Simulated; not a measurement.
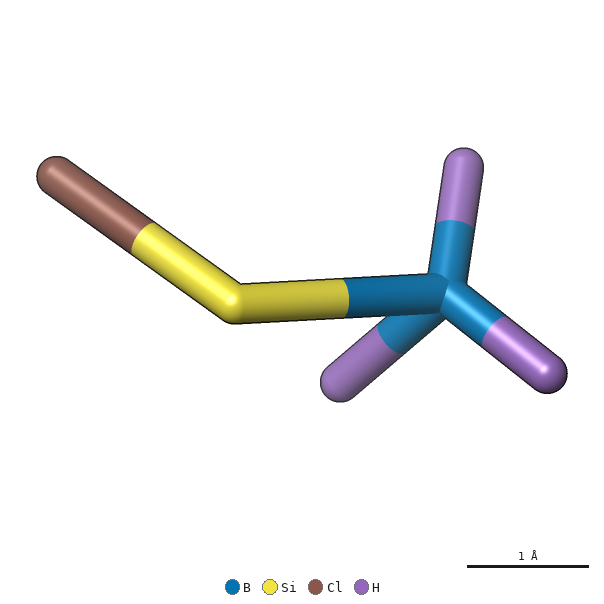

Rendered structure (stick style). Every bond is drawn as one stick, whatever its order.

The species is neutral and a spin doublet. The computed structure is the end point of a PBE0-D4/def2-TZVP optimisation. No frequency run is at hand to confirm it as a minimum.

Count the atoms of each element.

Answer. BClH3Si, 6 atoms: 1 boron, 1 chlorine, 3 hydrogen and 1 silicon.

What is the point group of this geometry?

Answer. C1.

How many atoms are distinct by symmetry?

Answer. 6: 1 B, 1 Si, 1 Cl, 1 H, 1 H, 1 H.

The PBE0-D4/def2-TZVP run behind this (6 atoms in its input) took 13 s (wall time) on 2 threads of Intel Xeon Platinum 8488C. The host was shared with other jobs. The program was a development build.
